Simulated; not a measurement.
SiN2H7Br: molecular dynamics (part 1 of 4)

SiN2H7Br, computed with RKS BHLYP-D4/def2-SVP.

It belongs to a series of runs on one base structure; here: dynamics from the highest image of the converged band. Figures and captions count atoms from 1; the log counts them from 0 in places.

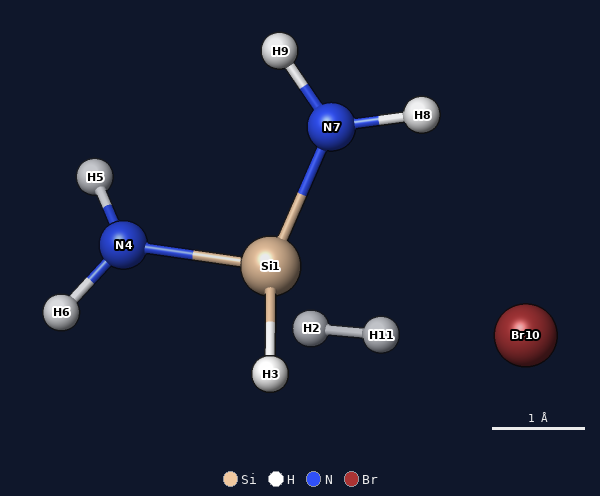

*The starting structure (ball-and-stick view, seen at an oblique angle; atoms are numbered from 1 in the order of the input).*

Bond lengths as drawn: H–H 0.84 Å, H–N 1.01 Å, H–Si 1.45 Å and N–Si 1.67 to 1.70 Å.

### The input
```yaml
crystal:
  periodic: [false, false, false]
  atoms:
    - { symbol: Si, position_ang: [0.040821, -0.169588, -0.193241] }
    - { symbol: H, position_ang: [-0.184259, 0.116102, 1.567127] }
    - { symbol: H, position_ang: [1.453518, 0.116639, -0.384357] }
    - { symbol: "N", position_ang: [-0.788539, 1.267922, -0.567693] }
    - { symbol: H, position_ang: [-1.787563, 1.380761, -0.531339] }
    - { symbol: H, position_ang: [-0.3066, 2.150301, -0.604968] }
    - { symbol: "N", position_ang: [-0.919314, -1.431927, -0.72846] }
    - { symbol: H, position_ang: [-0.722025, -2.386841, -0.481824] }
    - { symbol: H, position_ang: [-1.718229, -1.279172, -1.319657] }
    - { symbol: Br, position_ang: [1.275527, -2.29555, 1.319329] }
    - { symbol: H, position_ang: [0.229564, -0.609247, 1.648583] }
basis:
  gaussian: { orbitals: def2-SVP }
hamiltonian:
  xc: { name: BHLYP }
  dispersion: d4
md:
  timestep: 0.5
  n_steps: 200
  ensemble: nve
  temperature: 100.0
  initial_velocities: maxwell_boltzmann
  seed: 8324
```

Launch command:
```bash
dft run input.yaml --threads 4 --pin off --max-ram 5120MiB --backend cpu --events-out ev --progress --plain --runs-dir out
```

### The program's output
```
Engine: dft, aarch64-unknown-linux-gnu
Functional definition: BHLYP
  parameter a = 0.5
  exchange = (1 - a)*b88_x + a*exact_x
  correlation = lyp_c
1204 factors; integrals over basis functions are off by at most 5.6e-4 eV
mean field evaluation 1: about -80996.3047 eV, gradient 5.7e1 eV
mean field evaluation 2: about -80995.8409 eV, gradient 5.8e1 eV
mean field evaluation 4: about -81002.8184 eV, gradient 1.2e0 eV
mean field evaluation 8: about -81002.8441 eV, gradient 1.7e-2 eV
mean field -81002.84407521 eV, -2976.7996140641 hartree, gradient 6.6e-5 eV, S^2 0.000000; 0 other end points of the search recorded, 0 dependent functions left out
the calculation of the forces begins
reference -81002.84424888 eV, -2976.7996204464 hartree; 35, 35 occupied and 78, 78 virtual orbitals, 1204 factors
md step     0: t =     0.00 fs  T =   100.0 K  F+E_penalty+E_count = -81003.14362958 eV  E_kin = 0.116334 eV  conserved = -81003.02729558 eV  (24 SCF iters)
these checks for a lower state are left out or cut short: starts, cluster_reference, orbital_swaps, neighbouring_geometries, increment
1204 factors; integrals over basis functions are off by at most 5.5e-4 eV
mean field evaluation 16: about -81002.8182 eV, gradient 6.0e-1 eV
mean field -81002.84224520 eV, -2976.7995468126 hartree, gradient 1.8e-5 eV, S^2 0.000000; 0 other end points of the search recorded, 0 dependent functions left out
the calculation of the forces begins
reference -81002.84241901 eV, -2976.7995532000 hartree; 35, 35 occupied and 78, 78 virtual orbitals, 1204 factors
md step     1: t =     0.50 fs  T =    98.6 K  F+E_penalty+E_count = -81003.14201955 eV  E_kin = 0.114762 eV  conserved = -81003.02725766 eV  (25 SCF iters)
[... from here on the SCF iterations and repeated set-up lines of each step are left out, up to the last step ...]
md step     2: t =     1.00 fs  T =    94.4 K  F+E_penalty+E_count = -81003.13697408 eV  E_kin = 0.109805 eV  conserved = -81003.02716956 eV  (25 SCF iters)
md step     3: t =     1.50 fs  T =    88.3 K  F+E_penalty+E_count = -81003.12983161 eV  E_kin = 0.102765 eV  conserved = -81003.02706620 eV  (24 SCF iters)
md step     4: t =     2.00 fs  T =    81.8 K  F+E_penalty+E_count = -81003.12219067 eV  E_kin = 0.095209 eV  conserved = -81003.02698190 eV  (24 SCF iters)
md step     5: t =     2.50 fs  T =    76.0 K  F+E_penalty+E_count = -81003.11537159 eV  E_kin = 0.088433 eV  conserved = -81003.02693845 eV  (24 SCF iters)
md step     6: t =     3.00 fs  T =    71.5 K  F+E_penalty+E_count = -81003.11006807 eV  E_kin = 0.083128 eV  conserved = -81003.02693976 eV  (24 SCF iters)
md step     7: t =     3.50 fs  T =    68.2 K  F+E_penalty+E_count = -81003.10627688 eV  E_kin = 0.079303 eV  conserved = -81003.02697419 eV  (25 SCF iters)
md step     8: t =     4.00 fs  T =    65.7 K  F+E_penalty+E_count = -81003.10347448 eV  E_kin = 0.076453 eV  conserved = -81003.02702157 eV  (24 SCF iters)
md step     9: t =     4.50 fs  T =    63.5 K  F+E_penalty+E_count = -81003.10092766 eV  E_kin = 0.073865 eV  conserved = -81003.02706287 eV  (24 SCF iters)
md step    10: t =     5.00 fs  T =    61.0 K  F+E_penalty+E_count = -81003.09799854 eV  E_kin = 0.070913 eV  conserved = -81003.02708543 eV  (24 SCF iters)
md step    11: t =     5.50 fs  T =    57.8 K  F+E_penalty+E_count = -81003.09434785 eV  E_kin = 0.067263 eV  conserved = -81003.02708496 eV  (23 SCF iters)
md step    12: t =     6.00 fs  T =    54.1 K  F+E_penalty+E_count = -81003.09000199 eV  E_kin = 0.062937 eV  conserved = -81003.02706502 eV  (24 SCF iters)
md step    13: t =     6.50 fs  T =    50.1 K  F+E_penalty+E_count = -81003.08530311 eV  E_kin = 0.058271 eV  conserved = -81003.02703214 eV  (23 SCF iters)
md step    14: t =     7.00 fs  T =    46.2 K  F+E_penalty+E_count = -81003.08079767 eV  E_kin = 0.053803 eV  conserved = -81003.02699439 eV  (25 SCF iters)
md step    15: t =     7.50 fs  T =    43.1 K  F+E_penalty+E_count = -81003.07709973 eV  E_kin = 0.050139 eV  conserved = -81003.02696075 eV  (24 SCF iters)
md step    16: t =     8.00 fs  T =    41.1 K  F+E_penalty+E_count = -81003.07474479 eV  E_kin = 0.047804 eV  conserved = -81003.02694046 eV  (24 SCF iters)
md step    17: t =     8.50 fs  T =    40.5 K  F+E_penalty+E_count = -81003.07404809 eV  E_kin = 0.047108 eV  conserved = -81003.02694001 eV  (24 SCF iters)
md step    18: t =     9.00 fs  T =    41.3 K  F+E_penalty+E_count = -81003.07501174 eV  E_kin = 0.048053 eV  conserved = -81003.02695886 eV  (24 SCF iters)
md step    19: t =     9.50 fs  T =    43.3 K  F+E_penalty+E_count = -81003.07733753 eV  E_kin = 0.050349 eV  conserved = -81003.02698869 eV  (26 SCF iters)
md step    20: t =    10.00 fs  T =    46.0 K  F+E_penalty+E_count = -81003.08055004 eV  E_kin = 0.053531 eV  conserved = -81003.02701903 eV  (24 SCF iters)
md step    21: t =    10.50 fs  T =    49.1 K  F+E_penalty+E_count = -81003.08415061 eV  E_kin = 0.057107 eV  conserved = -81003.02704398 eV  (25 SCF iters)
md step    22: t =    11.00 fs  T =    52.1 K  F+E_penalty+E_count = -81003.08770575 eV  E_kin = 0.060642 eV  conserved = -81003.02706419 eV  (24 SCF iters)
md step    23: t =    11.50 fs  T =    54.8 K  F+E_penalty+E_count = -81003.09084458 eV  E_kin = 0.063762 eV  conserved = -81003.02708229 eV  (24 SCF iters)
md step    24: t =    12.00 fs  T =    56.8 K  F+E_penalty+E_count = -81003.09323162 eV  E_kin = 0.066135 eV  conserved = -81003.02709700 eV  (24 SCF iters)
md step    25: t =    12.50 fs  T =    58.0 K  F+E_penalty+E_count = -81003.09459760 eV  E_kin = 0.067496 eV  conserved = -81003.02710166 eV  (24 SCF iters)
md step    26: t =    13.00 fs  T =    58.2 K  F+E_penalty+E_count = -81003.09484703 eV  E_kin = 0.067759 eV  conserved = -81003.02708828 eV  (24 SCF iters)
md step    27: t =    13.50 fs  T =    57.7 K  F+E_penalty+E_count = -81003.09418020 eV  E_kin = 0.067126 eV  conserved = -81003.02705400 eV  (24 SCF iters)
md step    28: t =    14.00 fs  T =    56.8 K  F+E_penalty+E_count = -81003.09313172 eV  E_kin = 0.066126 eV  conserved = -81003.02700565 eV  (24 SCF iters)
md step    29: t =    14.50 fs  T =    56.3 K  F+E_penalty+E_count = -81003.09245649 eV  E_kin = 0.065497 eV  conserved = -81003.02695951 eV  (23 SCF iters)
md step    30: t =    15.00 fs  T =    56.7 K  F+E_penalty+E_count = -81003.09287034 eV  E_kin = 0.065935 eV  conserved = -81003.02693550 eV  (24 SCF iters)
md step    31: t =    15.50 fs  T =    58.3 K  F+E_penalty+E_count = -81003.09473900 eV  E_kin = 0.067791 eV  conserved = -81003.02694779 eV  (25 SCF iters)
md step    32: t =    16.00 fs  T =    60.9 K  F+E_penalty+E_count = -81003.09786065 eV  E_kin = 0.070864 eV  conserved = -81003.02699667 eV  (25 SCF iters)
md step    33: t =    16.50 fs  T =    64.0 K  F+E_penalty+E_count = -81003.10146579 eV  E_kin = 0.074399 eV  conserved = -81003.02706649 eV  (25 SCF iters)
md step    34: t =    17.00 fs  T =    66.5 K  F+E_penalty+E_count = -81003.10446429 eV  E_kin = 0.077333 eV  conserved = -81003.02713102 eV  (25 SCF iters)
md step    35: t =    17.50 fs  T =    67.6 K  F+E_penalty+E_count = -81003.10585168 eV  E_kin = 0.078686 eV  conserved = -81003.02716523 eV  (25 SCF iters)
md step    36: t =    18.00 fs  T =    67.0 K  F+E_penalty+E_count = -81003.10510096 eV  E_kin = 0.077946 eV  conserved = -81003.02715546 eV  (24 SCF iters)
md step    37: t =    18.50 fs  T =    64.7 K  F+E_penalty+E_count = -81003.10237123 eV  E_kin = 0.075265 eV  conserved = -81003.02710599 eV  (25 SCF iters)
md step    38: t =    19.00 fs  T =    61.4 K  F+E_penalty+E_count = -81003.09843860 eV  E_kin = 0.071401 eV  conserved = -81003.02703715 eV  (24 SCF iters)
md step    39: t =    19.50 fs  T =    57.9 K  F+E_penalty+E_count = -81003.09437913 eV  E_kin = 0.067403 eV  conserved = -81003.02697634 eV  (25 SCF iters)
md step    40: t =    20.00 fs  T =    55.2 K  F+E_penalty+E_count = -81003.09114421 eV  E_kin = 0.064199 eV  conserved = -81003.02694564 eV  (25 SCF iters)
md step    41: t =    20.50 fs  T =    53.5 K  F+E_penalty+E_count = -81003.08921909 eV  E_kin = 0.062267 eV  conserved = -81003.02695209 eV  (26 SCF iters)
md step    42: t =    21.00 fs  T =    52.9 K  F+E_penalty+E_count = -81003.08851501 eV  E_kin = 0.061530 eV  conserved = -81003.02698483 eV  (25 SCF iters)
md step    43: t =    21.50 fs  T =    52.9 K  F+E_penalty+E_count = -81003.08853279 eV  E_kin = 0.061511 eV  conserved = -81003.02702211 eV  (24 SCF iters)
md step    44: t =    22.00 fs  T =    53.0 K  F+E_penalty+E_count = -81003.08869930 eV  E_kin = 0.061659 eV  conserved = -81003.02704071 eV  (25 SCF iters)
md step    45: t =    22.50 fs  T =    53.0 K  F+E_penalty+E_count = -81003.08871046 eV  E_kin = 0.061681 eV  conserved = -81003.02702966 eV  (25 SCF iters)
md step    46: t =    23.00 fs  T =    53.0 K  F+E_penalty+E_count = -81003.08870775 eV  E_kin = 0.061715 eV  conserved = -81003.02699270 eV  (26 SCF iters)
md step    47: t =    23.50 fs  T =    53.5 K  F+E_penalty+E_count = -81003.08922180 eV  E_kin = 0.062276 eV  conserved = -81003.02694566 eV  (26 SCF iters)
md step    48: t =    24.00 fs  T =    55.0 K  F+E_penalty+E_count = -81003.09092612 eV  E_kin = 0.064017 eV  conserved = -81003.02690872 eV  (25 SCF iters)
md step    49: t =    24.50 fs  T =    58.0 K  F+E_penalty+E_count = -81003.09433603 eV  E_kin = 0.067441 eV  conserved = -81003.02689520 eV  (25 SCF iters)
md step    50: t =    25.00 fs  T =    62.5 K  F+E_penalty+E_count = -81003.09961352 eV  E_kin = 0.072710 eV  conserved = -81003.02690382 eV  (25 SCF iters)
md step    51: t =    25.50 fs  T =    68.5 K  F+E_penalty+E_count = -81003.10658164 eV  E_kin = 0.079660 eV  conserved = -81003.02692204 eV  (24 SCF iters)
md step    52: t =    26.00 fs  T =    75.6 K  F+E_penalty+E_count = -81003.11492524 eV  E_kin = 0.087993 eV  conserved = -81003.02693220 eV  (25 SCF iters)
md step    53: t =    26.50 fs  T =    83.8 K  F+E_penalty+E_count = -81003.12446576 eV  E_kin = 0.097544 eV  conserved = -81003.02692191 eV  (25 SCF iters)
md step    54: t =    27.00 fs  T =    93.2 K  F+E_penalty+E_count = -81003.13535402 eV  E_kin = 0.108463 eV  conserved = -81003.02689105 eV  (24 SCF iters)
md step    55: t =    27.50 fs  T =   104.2 K  F+E_penalty+E_count = -81003.14807237 eV  E_kin = 0.121219 eV  conserved = -81003.02685323 eV  (25 SCF iters)
md step    56: t =    28.00 fs  T =   117.2 K  F+E_penalty+E_count = -81003.16322968 eV  E_kin = 0.136400 eV  conserved = -81003.02682941 eV  (24 SCF iters)
md step    57: t =    28.50 fs  T =   132.7 K  F+E_penalty+E_count = -81003.18123894 eV  E_kin = 0.154400 eV  conserved = -81003.02683890 eV  (29 SCF iters)
md step    58: t =    29.00 fs  T =   150.5 K  F+E_penalty+E_count = -81003.20202121 eV  E_kin = 0.175130 eV  conserved = -81003.02689117 eV  (30 SCF iters)
md step    59: t =    29.50 fs  T =   170.1 K  F+E_penalty+E_count = -81003.22486541 eV  E_kin = 0.197882 eV  conserved = -81003.02698342 eV  (30 SCF iters)
md step    60: t =    30.00 fs  T =   190.3 K  F+E_penalty+E_count = -81003.24848604 eV  E_kin = 0.221382 eV  conserved = -81003.02710362 eV  (30 SCF iters)
md step    61: t =    30.50 fs  T =   209.7 K  F+E_penalty+E_count = -81003.27122248 eV  E_kin = 0.243984 eV  conserved = -81003.02723822 eV  (25 SCF iters)
md step    62: t =    31.00 fs  T =   226.8 K  F+E_penalty+E_count = -81003.29126359 eV  E_kin = 0.263884 eV  conserved = -81003.02737983 eV  (30 SCF iters)
md step    63: t =    31.50 fs  T =   240.1 K  F+E_penalty+E_count = -81003.30679489 eV  E_kin = 0.279269 eV  conserved = -81003.02752544 eV  (29 SCF iters, 3 dispersion substeps)
md step    64: t =    32.00 fs  T =   247.9 K  F+E_penalty+E_count = -81003.31606491 eV  E_kin = 0.288394 eV  conserved = -81003.02767074 eV  (29 SCF iters, 3 dispersion substeps)
md step    65: t =    32.50 fs  T =   249.0 K  F+E_penalty+E_count = -81003.31746832 eV  E_kin = 0.289671 eV  conserved = -81003.02779729 eV  (29 SCF iters, 3 dispersion substeps)
md step    66: t =    33.00 fs  T =   242.4 K  F+E_penalty+E_count = -81003.30982445 eV  E_kin = 0.281962 eV  conserved = -81003.02786263 eV  (29 SCF iters, 3 dispersion substeps)
md step    67: t =    33.50 fs  T =   227.9 K  F+E_penalty+E_count = -81003.29298253 eV  E_kin = 0.265176 eV  conserved = -81003.02780631 eV  (30 SCF iters, 3 dispersion substeps)
md step    68: t =    34.00 fs  T =   207.2 K  F+E_penalty+E_count = -81003.26865783 eV  E_kin = 0.241078 eV  conserved = -81003.02758021 eV  (30 SCF iters, 3 dispersion substeps)
md step    69: t =    34.50 fs  T =   183.8 K  F+E_penalty+E_count = -81003.24105448 eV  E_kin = 0.213860 eV  conserved = -81003.02719433 eV  (31 SCF iters, 3 dispersion substeps)
md step    70: t =    35.00 fs  T =   163.2 K  F+E_penalty+E_count = -81003.21660841 eV  E_kin = 0.189860 eV  conserved = -81003.02674819 eV  (30 SCF iters, 3 dispersion substeps)
md step    71: t =    35.50 fs  T =   151.3 K  F+E_penalty+E_count = -81003.20242867 eV  E_kin = 0.176020 eV  conserved = -81003.02640824 eV  (24 SCF iters, 3 dispersion substeps)
md step    72: t =    36.00 fs  T =   152.6 K  F+E_penalty+E_count = -81003.20382096 eV  E_kin = 0.177500 eV  conserved = -81003.02632104 eV  (23 SCF iters, 3 dispersion substeps)
md step    73: t =    36.50 fs  T =   168.2 K  F+E_penalty+E_count = -81003.22213935 eV  E_kin = 0.195616 eV  conserved = -81003.02652329 eV  (24 SCF iters, 3 dispersion substeps)
md step    74: t =    37.00 fs  T =   195.4 K  F+E_penalty+E_count = -81003.25424780 eV  E_kin = 0.227325 eV  conserved = -81003.02692238 eV  (30 SCF iters, 3 dispersion substeps)
md step    75: t =    37.50 fs  T =   229.1 K  F+E_penalty+E_count = -81003.29387793 eV  E_kin = 0.266518 eV  conserved = -81003.02736031 eV  (31 SCF iters, 3 dispersion substeps)
md step    76: t =    38.00 fs  T =   263.3 K  F+E_penalty+E_count = -81003.33398526 eV  E_kin = 0.306283 eV  conserved = -81003.02770203 eV  (29 SCF iters, 3 dispersion substeps)
md step    77: t =    38.50 fs  T =   293.1 K  F+E_penalty+E_count = -81003.36883370 eV  E_kin = 0.340950 eV  conserved = -81003.02788362 eV  (29 SCF iters, 3 dispersion substeps)
md step    78: t =    39.00 fs  T =   315.6 K  F+E_penalty+E_count = -81003.39506678 eV  E_kin = 0.367159 eV  conserved = -81003.02790777 eV  (30 SCF iters, 3 dispersion substeps)
md step    79: t =    39.50 fs  T =   330.0 K  F+E_penalty+E_count = -81003.41176812 eV  E_kin = 0.383952 eV  conserved = -81003.02781568 eV  (26 SCF iters, 3 dispersion substeps)
md step    80: t =    40.00 fs  T =   337.2 K  F+E_penalty+E_count = -81003.41990232 eV  E_kin = 0.392243 eV  conserved = -81003.02765976 eV  (29 SCF iters, 3 dispersion substeps)
md step    81: t =    40.50 fs  T =   338.7 K  F+E_penalty+E_count = -81003.42153946 eV  E_kin = 0.394052 eV  conserved = -81003.02748719 eV  (30 SCF iters, 3 dispersion substeps)
md step    82: t =    41.00 fs  T =   336.8 K  F+E_penalty+E_count = -81003.41912001 eV  E_kin = 0.391786 eV  conserved = -81003.02733400 eV  (30 SCF iters, 3 dispersion substeps)
md step    83: t =    41.50 fs  T =   333.2 K  F+E_penalty+E_count = -81003.41488395 eV  E_kin = 0.387665 eV  conserved = -81003.02721913 eV  (30 SCF iters, 3 dispersion substeps)
md step    84: t =    42.00 fs  T =   329.6 K  F+E_penalty+E_count = -81003.41053969 eV  E_kin = 0.383394 eV  conserved = -81003.02714591 eV  (24 SCF iters, 3 dispersion substeps)
md step    85: t =    42.50 fs  T =   326.7 K  F+E_penalty+E_count = -81003.40719165 eV  E_kin = 0.380090 eV  conserved = -81003.02710194 eV  (24 SCF iters, 3 dispersion substeps)
md step    86: t =    43.00 fs  T =   325.3 K  F+E_penalty+E_count = -81003.40550990 eV  E_kin = 0.378443 eV  conserved = -81003.02706712 eV  (24 SCF iters, 3 dispersion substeps)
md step    87: t =    43.50 fs  T =   325.8 K  F+E_penalty+E_count = -81003.40603774 eV  E_kin = 0.379017 eV  conserved = -81003.02702108 eV  (24 SCF iters, 3 dispersion substeps)
md step    88: t =    44.00 fs  T =   328.8 K  F+E_penalty+E_count = -81003.40949349 eV  E_kin = 0.382539 eV  conserved = -81003.02695456 eV  (24 SCF iters, 3 dispersion substeps)
md step    89: t =    44.50 fs  T =   335.3 K  F+E_penalty+E_count = -81003.41690640 eV  E_kin = 0.390031 eV  conserved = -81003.02687557 eV  (24 SCF iters, 3 dispersion substeps)
md step    90: t =    45.00 fs  T =   346.1 K  F+E_penalty+E_count = -81003.42949187 eV  E_kin = 0.402683 eV  conserved = -81003.02680901 eV  (24 SCF iters, 3 dispersion substeps)
md step    91: t =    45.50 fs  T =   362.3 K  F+E_penalty+E_count = -81003.44827192 eV  E_kin = 0.421482 eV  conserved = -81003.02678960 eV  (29 SCF iters, 3 dispersion substeps)
md step    92: t =    46.00 fs  T =   384.0 K  F+E_penalty+E_count = -81003.47355489 eV  E_kin = 0.446704 eV  conserved = -81003.02685043 eV  (29 SCF iters, 3 dispersion substeps)
md step    93: t =    46.50 fs  T =   410.4 K  F+E_penalty+E_count = -81003.50445687 eV  E_kin = 0.477447 eV  conserved = -81003.02700977 eV  (29 SCF iters, 3 dispersion substeps)
md step    94: t =    47.00 fs  T =   439.6 K  F+E_penalty+E_count = -81003.53865822 eV  E_kin = 0.511396 eV  conserved = -81003.02726211 eV  (29 SCF iters, 3 dispersion substeps)
md step    95: t =    47.50 fs  T =   468.4 K  F+E_penalty+E_count = -81003.57253644 eV  E_kin = 0.544964 eV  conserved = -81003.02757254 eV  (29 SCF iters, 3 dispersion substeps)
md step    96: t =    48.00 fs  T =   493.3 K  F+E_penalty+E_count = -81003.60175287 eV  E_kin = 0.573878 eV  conserved = -81003.02787470 eV  (30 SCF iters, 3 dispersion substeps)
md step    97: t =    48.50 fs  T =   510.8 K  F+E_penalty+E_count = -81003.62230062 eV  E_kin = 0.594224 eV  conserved = -81003.02807663 eV  (30 SCF iters, 3 dispersion substeps)
md step    98: t =    49.00 fs  T =   519.0 K  F+E_penalty+E_count = -81003.63189295 eV  E_kin = 0.603809 eV  conserved = -81003.02808411 eV  (27 SCF iters, 3 dispersion substeps)
md step    99: t =    49.50 fs  T =   518.7 K  F+E_penalty+E_count = -81003.63131251 eV  E_kin = 0.603465 eV  conserved = -81003.02784734 eV  (29 SCF iters, 3 dispersion substeps)
md step   100: t =    50.00 fs  T =   513.7 K  F+E_penalty+E_count = -81003.62500781 eV  E_kin = 0.597587 eV  conserved = -81003.02742067 eV  (29 SCF iters, 3 dispersion substeps)
md step   101: t =    50.50 fs  T =   509.8 K  F+E_penalty+E_count = -81003.62011254 eV  E_kin = 0.593128 eV  conserved = -81003.02698441 eV  (30 SCF iters, 3 dispersion substeps)
md step   102: t =    51.00 fs  T =   513.1 K  F+E_penalty+E_count = -81003.62366208 eV  E_kin = 0.596890 eV  conserved = -81003.02677186 eV  (30 SCF iters, 3 dispersion substeps)
md step   103: t =    51.50 fs  T =   526.2 K  F+E_penalty+E_count = -81003.63911677 eV  E_kin = 0.612194 eV  conserved = -81003.02692321 eV  (24 SCF iters, 3 dispersion substeps)
```

The BHLYP-D4/def2-SVP dynamics run behind this (11 atoms in its input) took 5.8 min (wall time) on 4 threads of Arm Neoverse V1, with a peak memory of 0.28 GiB. The host was shared, and the program was a development build.
